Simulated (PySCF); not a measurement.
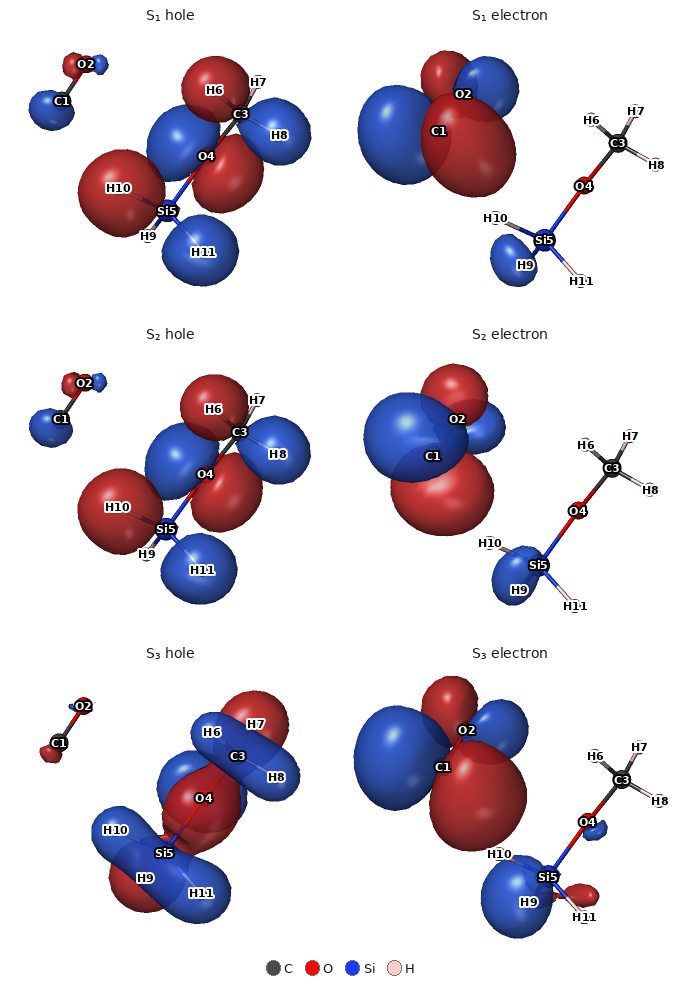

Figure 1: C2H6O2Si, SMILES `[C-]#[O+].CO[SiH3]`. Leading natural transition orbitals (TDA singlet states).

Method: PBE0/def2-SVP; geometry: an unrelaxed start of a pair search; program: PySCF. Without diffuse functions Rydberg states are missing, so the states' numbers hold for this basis only.

Geometry (Å), atoms numbered from 1:

```
C1      -2.4767   -0.5828    0.2838
O2      -2.4350    0.4221   -0.2307
C3       0.9617    1.6487    0.2495
O4       1.0809    0.4633   -0.4724
Si5      1.0112   -1.0683    0.0456
H6       0.0270    1.6776    0.8138
H7       0.9781    2.4788   -0.4584
H8       1.7923    1.7603    0.9511
H9       1.2655   -1.7386   -1.2160
H10     -0.3121   -1.3676    0.6156
H11      2.0145   -1.3321    1.0803
```

> Describe these excited states.

By state:
- S₁: 6.45 eV (192 nm), f = 0.024, charge transfer, whose energy this functional puts too low; the leading pair carries 100 %; hole on O4 (45 %), Si5 (14 %) and H10 (11 %), electron on C1 (61 %), O2 (28 %) and Si5 (5 %); their centroids lie 3.1 Å apart; S₂ lies within 0.1 eV of it.
- S₂: 6.52 eV (190 nm), f = 0.060, charge transfer, whose energy this functional puts too low; the leading pair carries 100 %; hole on O4 (47 %), Si5 (13 %) and H10 (10 %), electron on C1 (61 %), O2 (28 %) and Si5 (5 %); their centroids lie 3.1 Å apart; S₁ lies within 0.1 eV of it.
- S₃: 7.05 eV (176 nm), f = 0.018, charge transfer, whose energy this functional puts too low; the leading pair carries 99 %; hole on O4 (47 %), Si5 (14 %) and C3 (11 %), electron on C1 (57 %), O2 (27 %) and Si5 (8 %); their centroids lie 3.2 Å apart; S₄ lies within 0.1 eV of it.

The PySCF run behind this (11 atoms in its input) took 1.9 min (wall time) on one thread of Arm Neoverse V2. The host was shared with other jobs.
